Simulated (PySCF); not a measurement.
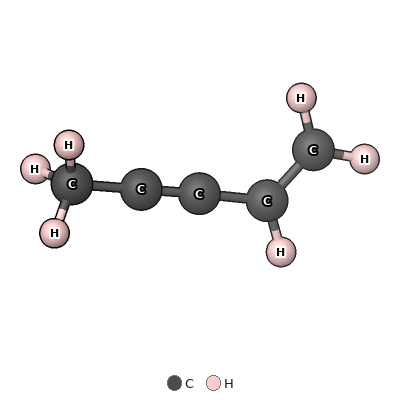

The molecule: C₅H₆, SMILES C=CC#CC.

Simulated rotational absorption lines between 18 and 26 GHz at 5 K: rigid rotor with the equilibrium constants and dipole of one optimised conformer (PBE0-D3(BJ)/def2-SVP, PySCF), commonest isotopes; no centrifugal distortion, hyperfine structure, internal rotation or nuclear-spin weights; lines within 1 MHz of each other are summed.

What are the rotational constants, and what kind of rotor is it?

Answer. Rotational constants A, B, C = 34.85, 2.115, 2.019 GHz; Ray's κ = −0.99, a near-prolate asymmetric top.

Assign the strongest lines, as J(Ka,Kc).

Answer.
| GHz | upper | lower | type | relative intensity |
| --- | --- | --- | --- | --- |
| 24.80 | 6(0,6) | 5(0,5) | a | 1.00 |
| 25.09 | 6(1,5) | 5(1,4) | a | 0.72 |
| 20.67 | 5(0,5) | 4(0,4) | a | 0.72 |
| 24.52 | 6(1,6) | 5(1,5) | a | 0.70 |
| 20.91 | 5(1,4) | 4(1,3) | a | 0.51 |
| 20.43 | 5(1,5) | 4(1,4) | a | 0.50 |
| 24.81 | 6(2,4) | 5(2,3) | a | 0.25 |
| 24.80 | 6(2,5) | 5(2,4) | a | 0.25 |

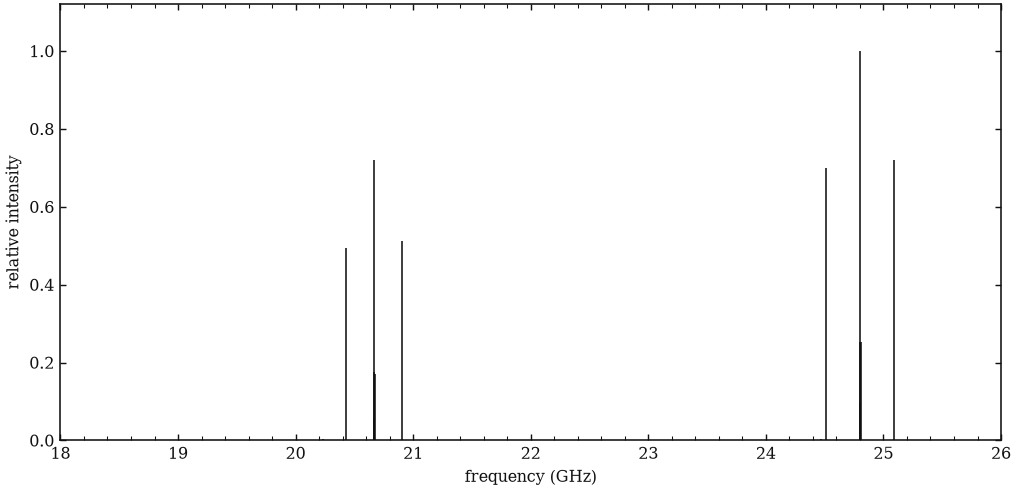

Known limits of this run: coarse grid, loose stop and no frequency check, small forces are noise and the end may be a saddle.

Time and hardware: the PBE0-D3(BJ)/def2-SVP geometry optimisation behind this (11 atoms in its input) took 40 s (wall time) on one thread of Arm Neoverse N1, with a peak memory of 0.39 GiB. The host was shared with other jobs, which can slow a run.
